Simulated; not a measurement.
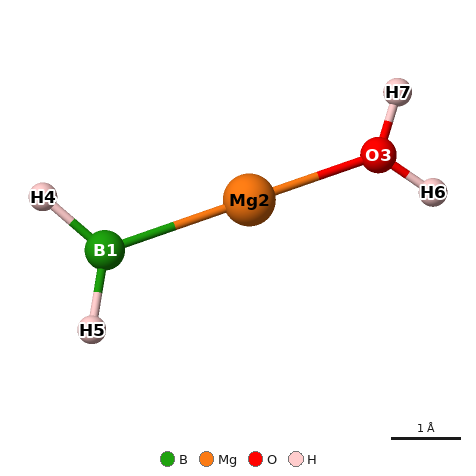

State: charge +1, singlet. Computed geometry: PBE0-D4/def2-TZVP optimisation. No frequency run is at hand to confirm it as a minimum.

Question: Describe the coordination of atom 2.

Answer: Mg2 has 2 neighbours (B1 at 2.26, O3 at 2.02 Å); the arrangement is linear.

Question: How are the neighbours of atom 1 arranged?

Answer: B1 has 3 neighbours (Mg2 at 2.26, H4 at 1.19, H5 at 1.19 Å); the arrangement is trigonal planar.

Question: How are the neighbours of atom 3 arranged?

Answer: O3 has 3 neighbours (Mg2 at 2.02, H6 at 0.97, H7 at 0.97 Å); the arrangement is trigonal planar.

Run time: the PBE0-D4/def2-TZVP relaxation behind this (7 atoms in its input) took 49 s on 2 threads of Arm Neoverse V1. The host was shared, so the time is rough. The program was a development build.
